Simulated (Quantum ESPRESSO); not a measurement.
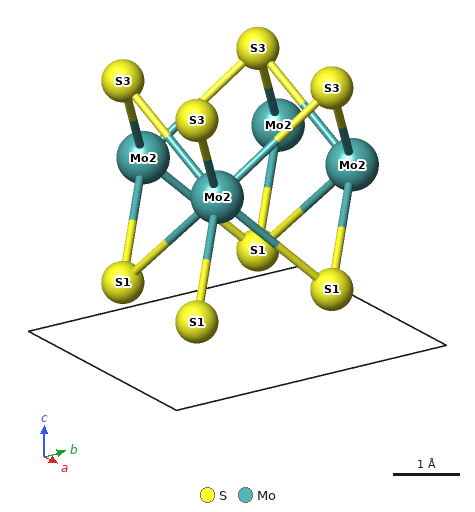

A free-standing layer of MoS₂ (a generated structure, set up in P-6m2), before the relaxation. The picture is a ball-and-stick view of the 2 × 2 repeat of the cell, outlined in the plane, without the vacuum, seen slightly off an axis.

The run lets the atoms move in a fixed cell.

All numbers below come from Quantum ESPRESSO 7.5, Kohn-Sham DFT of a periodic cell, LDA, PseudoDojo 0.4.1 SR LDA standard.

Input
```
&CONTROL
  calculation = 'relax'
  prefix = 'pwscf'
  outdir = './tmp'
  pseudo_dir = './pseudo'
  tprnfor = .true.
  disk_io = 'low'
  nstep = 40
  forc_conv_thr = 0.0004
  etot_conv_thr = 1d-05
/
&SYSTEM
  ibrav = 0
  nat = 3
  ntyp = 2
  ecutwfc = 80
  nbnd = 20
  occupations = 'smearing'
  smearing = 'gaussian'
  degauss = 0.00146997
/
&ELECTRONS
  conv_thr = 6d-10
  electron_maxstep = 120
  mixing_beta = 0.5
/
&IONS
  ion_dynamics = 'bfgs'
/
ATOMIC_SPECIES
S     32.0600 S.upf
Mo    95.9500 Mo.upf
CELL_PARAMETERS angstrom
   3.2242200000    0.0000000000    0.0000000000
  -1.6121100000    2.7922564274    0.0000000000
   0.0000000000    0.0000000000   21.1300000000
ATOMIC_POSITIONS crystal
S      0.6666666667    0.3333333333    0.4259346900
Mo     0.3333333333    0.6666666667    0.5000000000
S      0.6666666667    0.3333333333    0.5740653100
K_POINTS automatic
10 10 1 0 0 0
```

Command:
```bash
OMP_NUM_THREADS=1 pw.x -in pw.in > pw.out
```

**What does the optimiser find from here?**

After 4 geometry steps the energy has fallen by 13.7 meV per atom. Largest force component: 0.86 eV/Å at the start, under 0.0001 eV/Å at the end. The largest moves, 0.047 Å, are those of S1 and S3. S1 goes along the normal (+c). Mo stays in place. The lattice vectors keep their values. Some distances before and after: Mo2–S3 2.432 → 2.402 Å.

Cost: the LDA relaxation behind this (3 atoms in its input) took 3.4 min of wall time on one thread of Arm Neoverse V2. The host was shared with other jobs.
